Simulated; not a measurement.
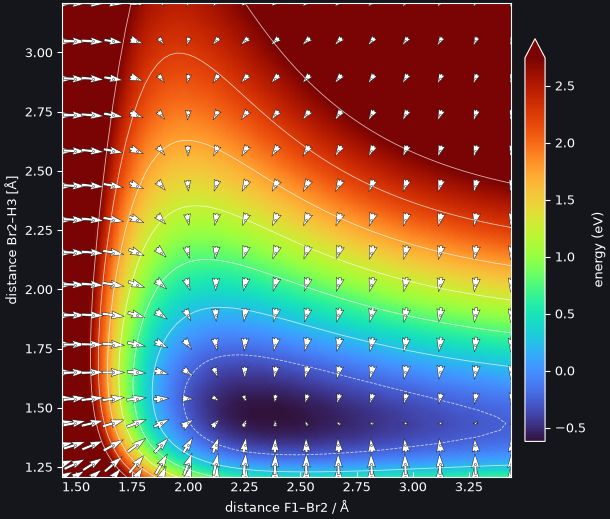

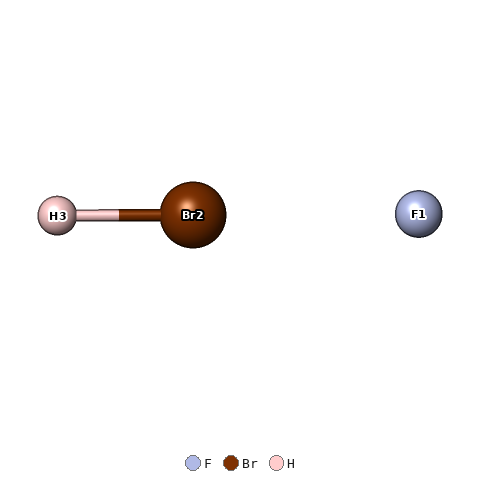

Energy landscape of the system F⁻ + BrH. 
- First axis: distance F1–Br2. Second axis: distance Br2–H3.
- Nothing is relaxed (the angle F1–Br2–H3 is fixed at 180 degrees).
- Grid: 17 × 17 points.
- Points are written as (first, second).
- All energies are given in eV relative to F with charge -1 far from the relaxed BrH (each part in its own basis).
- The reference is spin-restricted, so regions where a bond is pulled apart into radicals lie too high.
- Level of theory: RKS PBE0-D4/def2-TZVPD.

The picture shows a smooth colour map with a few white contour lines, dots at the grid points, arrows along the force (downhill), their lengths compressed, one colour for all values above the top of the scale. Between grid points the surface is interpolated. The second picture is the structure at the lowest point.

Q: Describe this landscape.

A: The lowest grid point is at (2.387 Å, 1.435 Å), −0.61 eV from F with charge -1 far from the relaxed BrH (each part in its own basis). It is the only kind of minimum in the scanned range. The highest grid point, (1.440 Å, 1.208 Å), lies 8.41 eV above the lowest.

The values on the grid:

```tsv
distance Br2–H3 ↓, distance F1–Br2 →	1.494	1.667	1.881	2.123	2.387	2.669	2.967	3.279
3.047	4.87	2.98	2.34	2.41	2.77	3.17	3.51	3.76
2.735	4.66	2.69	1.96	1.98	2.31	2.70	3.03	3.27
2.437	4.43	2.35	1.51	1.45	1.73	2.08	2.40	2.63
2.155	4.19	1.97	1.00	0.83	1.03	1.33	1.62	1.84
1.891	4.03	1.64	0.48	0.17	0.27	0.51	0.75	0.95
1.649	4.06	1.48	0.11	−0.37	−0.39	−0.23	−0.05	0.11
1.435	4.54	1.76	0.18	−0.47	−0.61	−0.54	−0.41	−0.29
1.262	5.72	2.79	1.03	0.24	0.00	0.00	0.09	0.18
```

The table holds every second grid line.

The input of one point:

```yaml
crystal:
  periodic: [false, false, false]
  atoms:
    - { symbol: F, position_ang: [-2.387, 0.0, 0.0] }
    - { symbol: Br, position_ang: [0.0, 0.0, 0.0] }
    - { symbol: H, position_ang: [1.435, 0.0, 0.0] }
total_charge: -1
basis:
  gaussian: { orbitals: def2-TZVPD }
hamiltonian:
  xc: pbe0
  dispersion: d4
output:
  forces: true
```

Time for the 289 points that were run: 19 min on 1 thread of Arm Neoverse N1, with other jobs on the host.
